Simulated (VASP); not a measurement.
# Band structures of PtS₂, PtSe₂ and PtTe₂

PtS₂, PtSe₂ and PtTe₂ in single layers of one structure, each computed with PBE in VASP. They differ in one element alone, S, Se and Te, which stand in one column of the periodic table. Each panel has its zero at its own valence-band top.

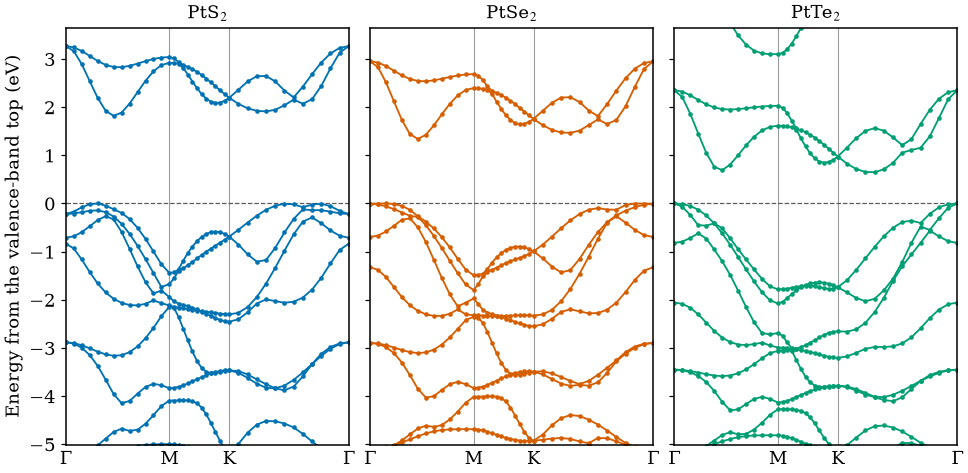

```
compound  a (Å)  gap on the path (eV)      kind                                     valence top                               conduction bottom
    PtS₂   3.53                  1.82  indirect  between Γ and M (about 31 % of the way from Γ)  between Γ and M (about 46 % of the way from Γ)
   PtSe₂   3.70                  1.34  indirect  between Γ and M (about 15 % of the way from Γ)  between Γ and M (about 46 % of the way from Γ)
   PtTe₂   3.97                  0.65  indirect                                               Γ  between K and Γ (about 31 % of the way from K)
```

From PtS₂ to PtTe₂ the gap falls at each step, from 1.82 to 0.65 eV. All three gaps are indirect on this path. Spin–orbit coupling is left out, which matters most for the heaviest of them.

Measured cost of the runs behind these results (VASP, SCF and bands, PBE+D3(BJ), 3 atoms, cutoff 350 eV), on shared hosts:

| formula | k-mesh | hardware | wall time |
| --- | --- | --- | --- |
| PtS2 | 12×12×1 | 4 MPI ranks of AMD EPYC 7R43 (Zen 3) | 22 s |
| PtSe2 | 9×9×1 | 4 MPI ranks of Intel Xeon 6975P-C (Granite Rapids) | 13 s |
| Te2Pt | 9×9×1 | 4 MPI ranks of Intel Xeon 6975P-C (Granite Rapids) | 11 s |
